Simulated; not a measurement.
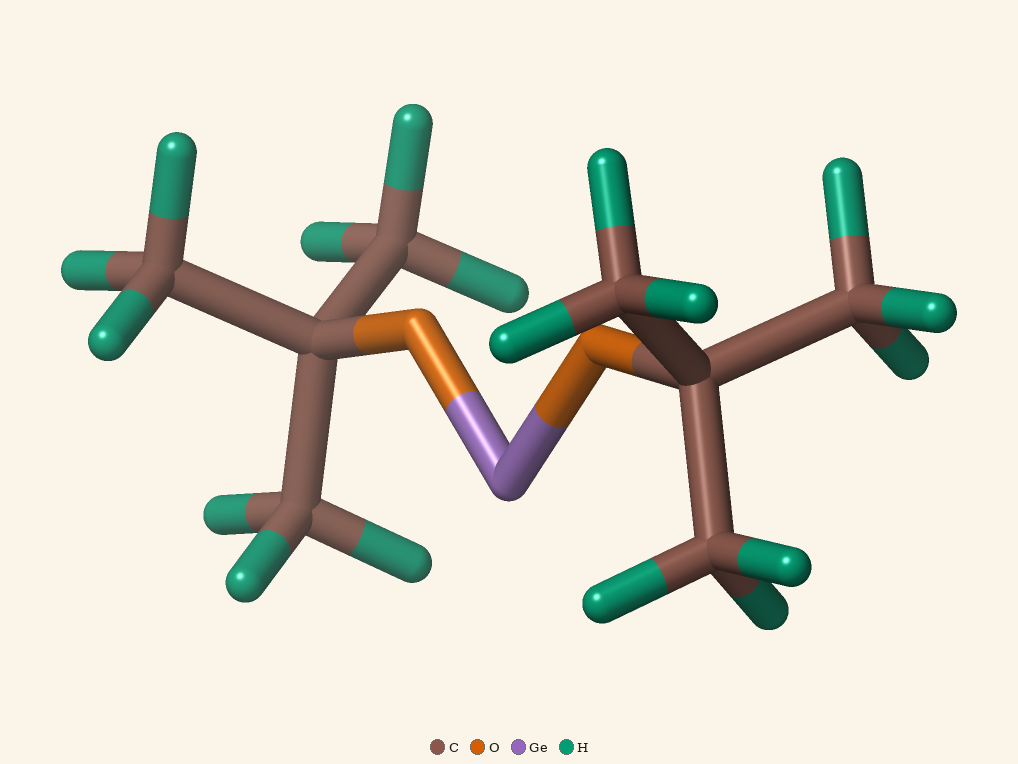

Computed geometry: PBE0-D4/def2-TZVP optimisation. No frequency run is at hand to confirm it as a minimum. Program: an electronic-structure code.

Tabulate dipole (D), HOMO–LUMO gap (eV), HOMO energy (eV) at these levels: B3LYP-D4/def2-TZVPP; PBE-D4/def2-TZVPP; r2SCAN-D4/def2-TZVPP; ωB97M-V/def2-TZVPP.

```tsv
level	dipole (D)	HOMO–LUMO gap (eV)	HOMO energy (eV)
B3LYP-D4/def2-TZVPP	1.39	4.99	−6.52
PBE-D4/def2-TZVPP	1.12	3.44	−5.48
r2SCAN-D4/def2-TZVPP	1.13	3.74	−5.74
ωB97M-V/def2-TZVPP	1.44	9.49	−8.94
```

Time and hardware: 4 timed runs behind this (inputs of 29 atoms) took 2.8 to 4.3 s of wall time each, on one NVIDIA H100 GPU, with 11 threads of AMD EPYC 7R13. The hosts were shared with other jobs. The program was a development build.
